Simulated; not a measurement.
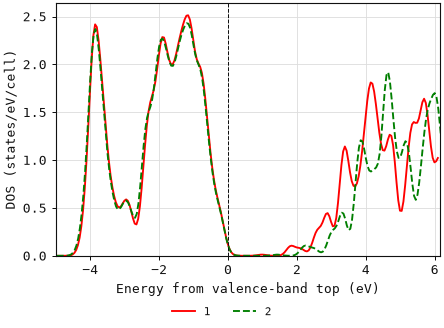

Total densities of states of CdS, space group I-4m2 (No. 119), 2 atoms in the cell, zincblende type, epitaxial (xy) strain +2.0%, by two methods on the same cell. The curves are built from the levels of the k mesh with Gaussians 0.3 eV wide, which also blur the band edges. Each is counted from its own valence-band top.

Q: Which curve is which? The methods: PBE, r2SCAN.

A: 1 is PBE; 2 is r2SCAN. PBE gives a gap of 0.98 eV and r2SCAN gives a gap of 1.43 eV.

Settings. PBE: DFT, PBE, plane waves, PAW, no spin polarisation, 8×8×8 k mesh, 420 eV cutoff, Fermi-Dirac smearing of 0.02 eV. r2SCAN: DFT, r2SCAN, plane waves, PAW, no spin polarisation, 8×8×8 k mesh, 500 eV cutoff.

Time and hardware: of two timed runs behind this (inputs of 2 atoms), the shorter needed 1.7 s of wall time and the longer 4 s, on 2 threads of AMD EPYC 7R13 (Zen 3). The hosts were shared with other jobs. The program was a development build.
